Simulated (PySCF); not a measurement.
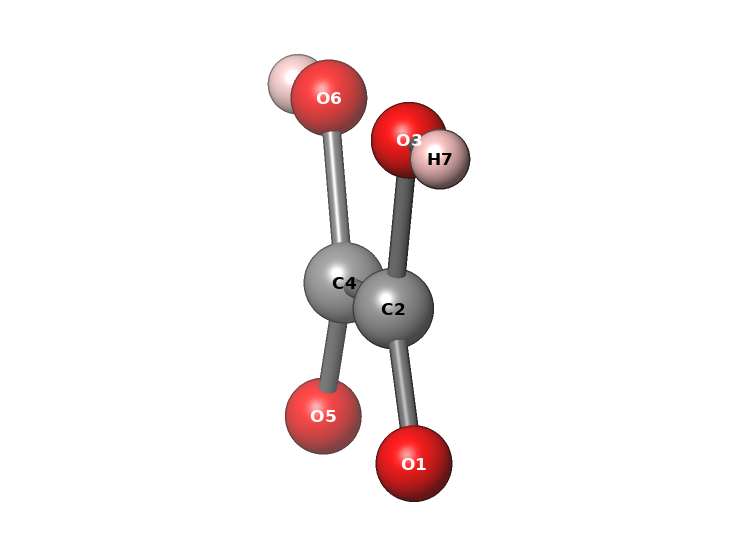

C4 lies behind C2. The molecule seen a little off the C2–C4 bond, C2 in front. Atoms fade into the background with distance from the viewer. Geometry: an end point of a reaction path computed with GFN2-xTB.

What is the torsion angle O3–C2–C4–O6? The sign is positive where the front bond must turn clockwise to cover the back bond.

Answer. 0°, synperiplanar (eclipsed).

The PBE0/pcSseg-1 NMR shielding run behind this (8 atoms in its input) took 5.9 s on one thread of Intel Xeon Platinum 8488C, with a peak memory of 0.51 GiB. The host was shared with other jobs.
